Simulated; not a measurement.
## AlNH2F (SMILES [NH2][Al][F]): methods side by side

AlNH2F: 5 atoms, total charge 0, spin state doublet. As SMILES, `[NH2][Al][F]`. The shape is that of a PBE0-D4/def2-TZVP optimisation. This is one conformer, not always the lowest.

```tsv
atom	x (Å)	y (Å)	z (Å)
N	-0.3847	0.4990	-0.2638
Al	0.6320	-0.2828	0.9495
F	1.2287	-1.7868	0.5900
H	-0.8043	1.4083	-0.1627
H	-0.6217	0.0886	-1.1544
```

Quantity: the energy change with the N1–H5 bond stretched from 1.009 to 2.018 Å, in eV. The values are calculated.

| level | kind | program | value (eV) | less FCI/STO-3G | CPU time (all runs) |
| --- | --- | --- | --- | --- | --- |
| U-revPBE/STO-3G | GGA | unnamed code | 4.00 | 0.00 | 4.6 s |
| U-r2SCAN/STO-3G | meta-GGA | unnamed code | 4.28 | +0.28 | 12 s |
| U-r2SCAN0/STO-3G | hybrid meta-GGA | unnamed code | 4.62 | +0.62 | 20 s |
| UB3LYP/STO-3G | global hybrid | unnamed code | 4.38 | +0.38 | 4.8 s |
| UPBE0/STO-3G | global hybrid | unnamed code | 4.62 | +0.62 | 10 s |
| UHSE06/STO-3G | range-separated hybrid | unnamed code | 4.61 | +0.61 | 12 s |
| UB2PLYP/STO-3G | double hybrid | unnamed code | 4.55 | +0.55 | 12 s |
| UCCSDT/STO-3G | coupled cluster or CI | unnamed code | 4.01 | +0.01 | 4.1 s |
| FCI/STO-3G | exact in the basis | unnamed code | 4.00 | 0.00 | 3.2 min |

FCI/STO-3G is exact within its basis and frozen core, so for wave-function methods in that basis the difference is their error; functionals converge differently with the basis, so for them it is only a difference. The first shape isn't each level's own minimum. The values span 4.00 to 4.62 eV. Spin contamination of the reference (⟨S²⟩ at least 0.1 too high) touches U-r2SCAN/STO-3G, U-r2SCAN0/STO-3G, UB3LYP/STO-3G, UPBE0/STO-3G, UHSE06/STO-3G, UB2PLYP/STO-3G, UCCSDT/STO-3G. All rows use very small basis sets, so even the best lies far from the true value. Times are those of the runs behind each value, whatever else they computed, on shared processors: orders of magnitude only.

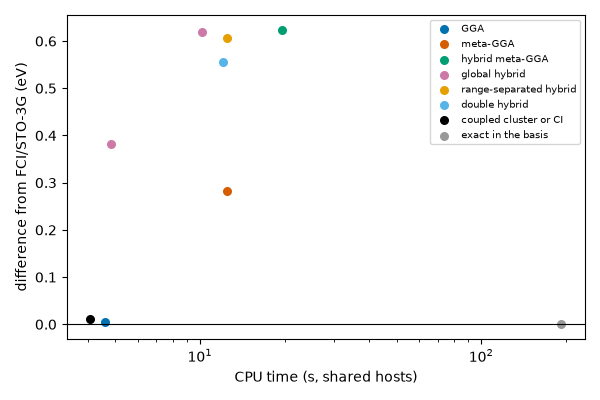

Difference from FCI/STO-3G against processor time, one point a level.

Hardware used for the timed runs behind this: one thread of Arm Neoverse V1. The hosts were shared, and the program was a development build.
